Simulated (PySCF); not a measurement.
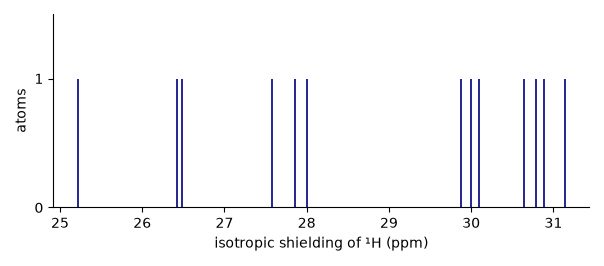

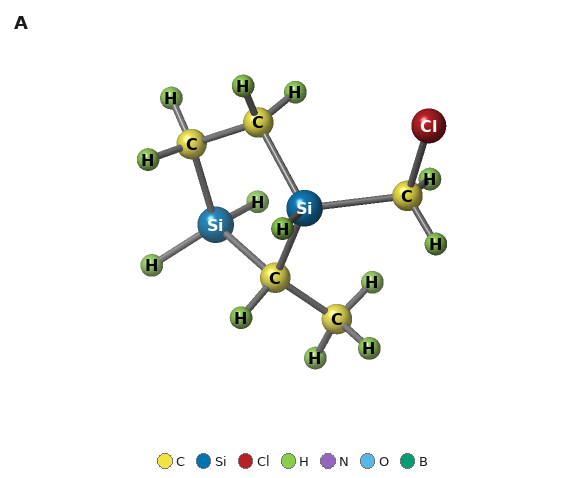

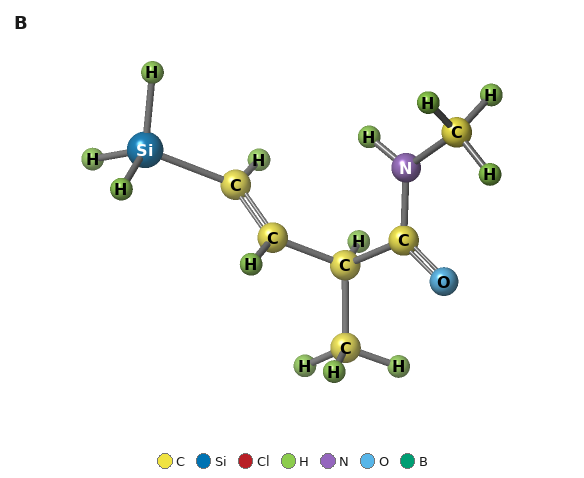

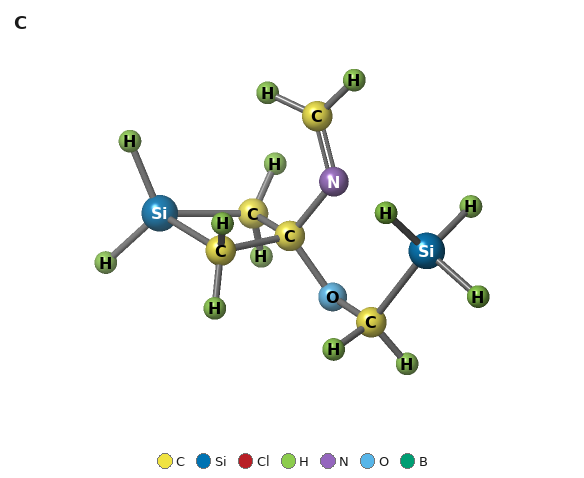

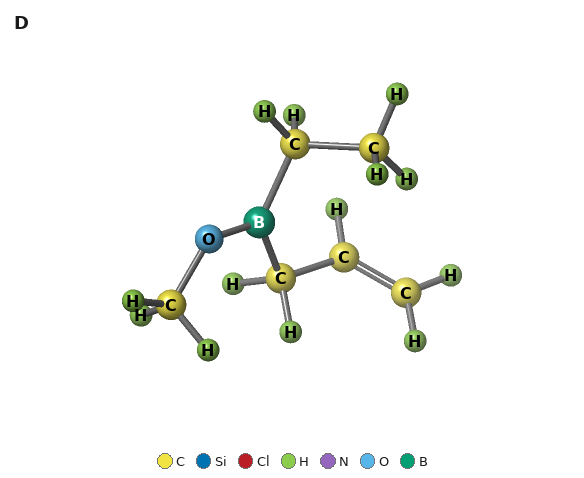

The sticks are computed shieldings of one of the molecules, for one fixed geometry (GFN2-xTB) with near-equal lines merged to their mean. Low shielding means a high chemical shift. Method: GIAO PBE0/pcSseg-1 NMR shielding, non-relativistic, gas phase (PySCF 2.14.0).

> Match the spectrum to a structure.

D, `C=CCB(CC)OC`. Its 13 H atoms give lines at 25.21, 26.43, 26.48, 27.58, 27.86, 28.01, 29.87, 30.00, 30.09, 30.65, 30.78, 30.89, 31.14 ppm.

The geometry is semi-empirical. Around B, Si such bond lengths and angles can be off by a tenth of an ångström or more and by several degrees, and values that hang on the shape move with them.

Cost: 4 timed runs behind this (PBE0/pcSseg-1 NMR shielding; inputs of 21 to 22 atoms) took 67 s to 2 min of wall time each, on one thread of Arm Neoverse N1. The hosts were shared with other jobs.
